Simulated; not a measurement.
# How bonds meet in amorphous Al₂O₃

Amorphous Al₂O₃ at 3.03 g/cm³. 200 atoms were melted at 4500 K with the pair potential of Pedone and co-workers (2006) and cooled to 300 K at 20 K/ps. After that cell and atoms were relaxed with PBE.

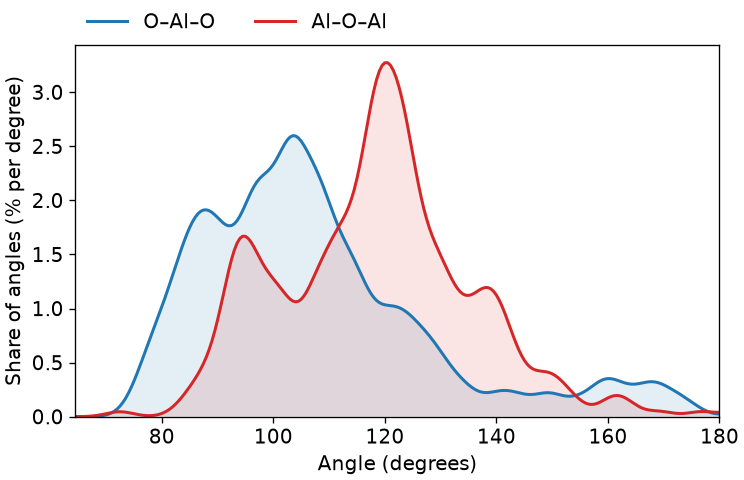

The O–Al–O angles average 107.8° with a standard deviation of 21.4°; 61 % of the Al atoms have four neighbours, 35 % five and 4 % six, counted to 2.3 Å. The Al–O–Al angles average 118.2° with a standard deviation of 16.9°. The curves are smoothed by 2.5°.

Unless a measurement is named, the values are calculated.

The run (cell relaxation, PBE, Al2O3, 200 atoms, k-mesh 1×1×1, cutoff 420 eV) took 11 min on 4 threads of Arm Neoverse V1, shared host.
